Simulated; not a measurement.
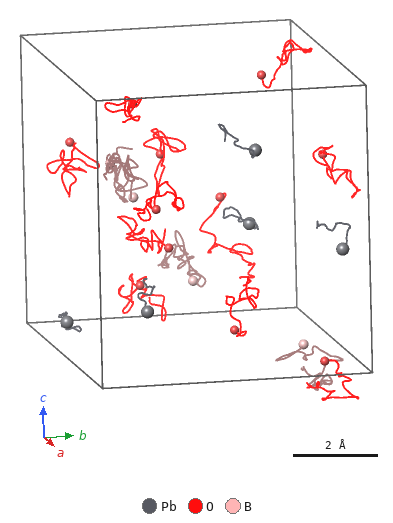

First-principles dynamics of an amorphous cell of composition B$_{4}$Pb$_{5}$O$_{11}$ (20 atoms in the cell), 375 fs long. Lines trace each atom's path, in the colour of its element; spheres stand at the starting positions. Seen slightly off an axis in the simulation cell.

All numbers below come from an electronic-structure code, DFT PBE, scalar-relativistic, plane waves, PAW. Settings: plane-wave cutoff 420 eV; k-point mesh 1 × 1 × 1; Fermi-Dirac smearing 0.293 eV; set temperature 3400 K; time step 1.5 fs.

The input:
```yaml
crystal:
  lattice:
    - [6.960996, -0.170274, -0.299495]
    - [-0.170274, 6.796911, -0.046441]
    - [-0.299495, -0.046441, 6.971227]
  atoms:
    - { symbol: Pb, position: [0.7680982797, 0.2365000783, 0.2009569879] }
    - { symbol: Pb, position: [0.4080220467, 0.7194039368, 0.3995299496] }
    - { symbol: Pb, position: [0.3424861699, 0.0542393148, 0.0783578812] }
    - { symbol: Pb, position: [0.9082296722, 0.6102045271, 0.7745050048] }
    - { symbol: Pb, position: [0.8562415644, 0.9396586734, 0.4009237041] }
    - { symbol: O, position: [0.4681561283, 0.4023970629, 0.3455904988] }
    - { symbol: O, position: [0.1986538224, 0.3671162216, 0.1560783917] }
    - { symbol: O, position: [0.6176095512, 0.2392469296, 0.8891247274] }
    - { symbol: O, position: [0.976313274, 0.8308320331, 0.0445619446] }
    - { symbol: O, position: [0.5806906113, 0.9492496697, 0.667270718] }
    - { symbol: O, position: [0.2038475309, 0.4513141916, 0.6094261638] }
    - { symbol: O, position: [0.1620158274, 0.1290224619, 0.6586192348] }
    - { symbol: O, position: [0.0864424912, 0.7007350924, 0.4193331014] }
    - { symbol: O, position: [0.8145015524, 0.5439738748, 0.1315045264] }
    - { symbol: O, position: [0.6061972858, 0.7217184481, 0.9610791879] }
    - { symbol: O, position: [0.6898296822, 0.2982495727, 0.5357620203] }
    - { symbol: B, position: [0.0076494256, 0.6159424771, 0.1147635947] }
    - { symbol: B, position: [0.6411876636, 0.1454786796, 0.6928071706] }
    - { symbol: B, position: [0.7417114046, 0.8183639981, 0.0502832292] }
    - { symbol: B, position: [0.3563652011, 0.3061963046, 0.5014024856] }
  symmetry: { detect: false }
basis:
  ecutwfc: 420
  xc_grid: 1
kpoints:
  mp_grid: { grid: [1, 1, 1], shift: [0.0, 0.0, 0.0] }
hamiltonian:
  xc: pbe
scf:
  occupations: { method: fermi_dirac, width: 0.293 }
  lower_state_search: "off"
  convergence: { dr2_threshold: 1.0e-05 }
output:
  forces: true
  stress: true
md:
  timestep: 1.5
  n_steps: 250
  ensemble: nvt_langevin
  friction: 0.03
  temperature: 3400.0
  initial_velocities: maxwell_boltzmann
  seed: 75162
```

Command:
```bash
dft run input.yaml --threads 2 --pin off --max-ram 5120MiB --backend cpu --events-out ev --progress --plain --runs-dir out
```

### How do the atoms move?

Root-mean-square distances from the starting positions over the second half, with the common drift of all atoms taken out: O 1.04 Å, B 0.93 Å, Pb 0.88 Å. That is a large part of the typical shortest distance between atoms in the first frame, about 1.6 Å and still growing: the atoms leave their places as in a liquid. Bond changes: 3 B–O bonds form between 16.5 fs and 222 fs; 5 B–O bonds break between 19.5 fs and 352 fs. Over the second half the temperature averages 3251 K (spread ±454 K). The potential energy still changes at the end, so equilibrium isn't shown. The potential energy in the second half lies on average 806 meV per atom below the first frame. The mean pressure there is 5.8 GPa.

Limits of the set-up: the periodic images lie only 6.8 Å apart, so the values are limited by the cell's size.

The run took 5.2 min on 2 threads of Arm Neoverse V1 (shared host), peak memory 0.44 GiB.
